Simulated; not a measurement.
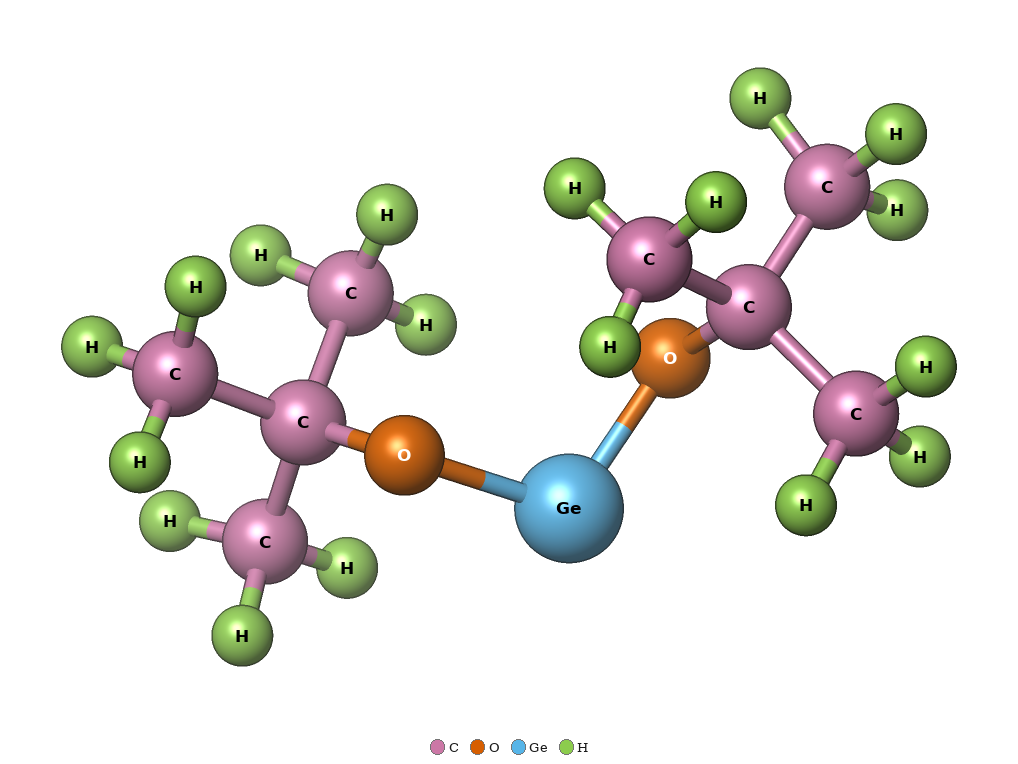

The picture shows the input geometry.

Input file:

```yaml
crystal:
  periodic: [false, false, false]
  atoms:
    - {symbol: C, position_ang: [0.031900, 0.641000, 2.151300]}
    - {symbol: C, position_ang: [-0.818500, 1.690900, 1.278300]}
    - {symbol: C, position_ang: [-0.225300, 3.108100, 1.359400]}
    - {symbol: C, position_ang: [-2.169300, 1.778500, 1.841000]}
    - {symbol: O, position_ang: [-0.943100, 1.253100, -0.087300]}
    - {symbol: Ge, position_ang: [0.642100, 1.112900, -0.930500]}
    - {symbol: O, position_ang: [1.398700, -0.519900, -0.563100]}
    - {symbol: C, position_ang: [0.923200, -1.544500, -1.414000]}
    - {symbol: C, position_ang: [-0.633100, -1.764900, -1.195000]}
    - {symbol: C, position_ang: [1.602100, -2.845400, -0.933100]}
    - {symbol: C, position_ang: [1.229000, -1.316100, -2.871600]}
    - {symbol: H, position_ang: [-0.084000, 0.944000, 3.235900]}
    - {symbol: H, position_ang: [1.015300, 0.728200, 1.871900]}
    - {symbol: H, position_ang: [-0.428400, -0.332200, 2.000000]}
    - {symbol: H, position_ang: [-0.271300, 3.485600, 2.413700]}
    - {symbol: H, position_ang: [-0.713100, 3.839000, 0.706600]}
    - {symbol: H, position_ang: [0.896100, 3.124500, 1.105000]}
    - {symbol: H, position_ang: [-2.252200, 2.122300, 2.919400]}
    - {symbol: H, position_ang: [-2.853700, 2.470300, 1.259200]}
    - {symbol: H, position_ang: [-2.772600, 0.789800, 1.806900]}
    - {symbol: H, position_ang: [-0.981500, -2.713800, -1.754200]}
    - {symbol: H, position_ang: [-1.198900, -0.989900, -1.706800]}
    - {symbol: H, position_ang: [-0.875700, -1.820300, -0.199000]}
    - {symbol: H, position_ang: [2.698500, -2.718700, -1.066000]}
    - {symbol: H, position_ang: [1.412800, -3.077400, 0.121200]}
    - {symbol: H, position_ang: [1.267800, -3.686600, -1.562100]}
    - {symbol: H, position_ang: [0.649600, -0.506600, -3.282300]}
    - {symbol: H, position_ang: [2.341800, -1.054800, -2.968900]}
    - {symbol: H, position_ang: [1.032000, -2.225300, -3.515400]}
basis:
  gaussian: {orbitals: def2-SVP}
hamiltonian: {xc: pbe, dispersion: d4}
relax: {f_tol: 0.03, max_steps: 200}
```

It was started with:

```sh
dft run in.yaml --threads 11 --pin off --events-out ev --progress --plain --max-ram 174080MiB --backend cuda --devices 0, --max-vram 75GiB
```

What the program printed (its end):

```
mean field -69162.44396351 eV, -2541.6729356709 hartree, gradient 3.0e-5 eV, S^2 0.000000; 1 other end points of the search recorded, 0 dependent functions left out
the calculation of the forces begins
reference -69162.44401609 eV, -2541.6729376029 hartree; 57, 57 occupied and 205, 205 virtual orbitals, 2945 factors
Total energy: -69163.22539993 eV, -2541.7016529295 hartree
Atom 0 at    -0.029571     1.480426     3.224062 Å, force     0.008456    -0.003191    -0.000380 eV/Å
Atom 1 at    -0.644327     1.865508     1.869034 Å, force    -0.006004    -0.007345     0.005781 eV/Å
Atom 2 at     0.001771     3.156766     1.341218 Å, force     0.002841     0.000477    -0.002953 eV/Å
Atom 3 at    -2.164750     2.048054     2.000955 Å, force     0.003806     0.000878    -0.006577 eV/Å
Atom 4 at    -0.440789     0.748141     0.995555 Å, force     0.006600     0.009937    -0.001462 eV/Å
Atom 5 at     0.487093     0.700351    -0.564234 Å, force    -0.005795    -0.002428     0.002611 eV/Å
Atom 6 at     0.125587    -1.067072    -0.769301 Å, force     0.011541     0.002455    -0.001160 eV/Å
Atom 7 at     0.568220    -1.941302    -1.814651 Å, force    -0.001438    -0.008492    -0.003983 eV/Å
Atom 8 at    -0.671019    -2.728128    -2.268063 Å, force    -0.006214    -0.000449    -0.001268 eV/Å
Atom 9 at     1.612136    -2.888400    -1.199853 Å, force    -0.005330     0.007541     0.001674 eV/Å
Atom 10 at     1.175902    -1.179912    -3.004394 Å, force     0.000403     0.004996     0.001347 eV/Å
Atom 11 at    -0.207249     2.265260     3.986932 Å, force    -0.001873     0.003731     0.003329 eV/Å
Atom 12 at     1.064276     1.332935     3.119538 Å, force     0.000827    -0.000022     0.001899 eV/Å
Atom 13 at    -0.470556     0.529611     3.581651 Å, force    -0.001344    -0.004053     0.002581 eV/Å
Atom 14 at    -0.178981     3.998520     2.039750 Å, force    -0.002099     0.002056     0.003153 eV/Å
Atom 15 at    -0.417985     3.440622     0.353832 Å, force    -0.001808     0.002300    -0.004915 eV/Å
Atom 16 at     1.100083     3.040714     1.229935 Å, force    -0.000318    -0.001717    -0.000115 eV/Å
Atom 17 at    -2.414107     2.850726     2.724233 Å, force    -0.000401     0.002174     0.002161 eV/Å
Atom 18 at    -2.605348     2.310919     1.018387 Å, force    -0.003395     0.000133    -0.005658 eV/Å
Atom 19 at    -2.629872     1.103075     2.343092 Å, force    -0.001277    -0.004051     0.001236 eV/Å
Atom 20 at    -0.410827    -3.481739    -3.038751 Å, force    -0.000364    -0.002429    -0.001785 eV/Å
Atom 21 at    -1.428403    -2.038076    -2.690942 Å, force     0.000254     0.000513     0.000424 eV/Å
Atom 22 at    -1.126561    -3.246420    -1.401815 Å, force    -0.001715    -0.000849     0.002453 eV/Å
Atom 23 at     2.499534    -2.314457    -0.864127 Å, force     0.003526     0.000311     0.001208 eV/Å
Atom 24 at     1.182353    -3.402191    -0.317843 Å, force    -0.000510    -0.002012     0.002432 eV/Å
Atom 25 at     1.945642    -3.653595    -1.929992 Å, force    -0.001361     0.000077    -0.002252 eV/Å
Atom 26 at     0.443639    -0.464353    -3.433043 Å, force     0.000277    -0.000437     0.000456 eV/Å
Atom 27 at     2.079920    -0.611222    -2.702548 Å, force     0.002544     0.001291     0.000334 eV/Å
Atom 28 at     1.474389    -1.882961    -3.808119 Å, force     0.000173    -0.001393    -0.000573 eV/Å
Dipole moment:     0.140932     0.176155    -0.131348 e Å
```

The run behind this (29 atoms in its input) needed 21 s on one NVIDIA H100 GPU, with 11 threads of AMD EPYC 7R13. The host was shared, and the program was a development build.
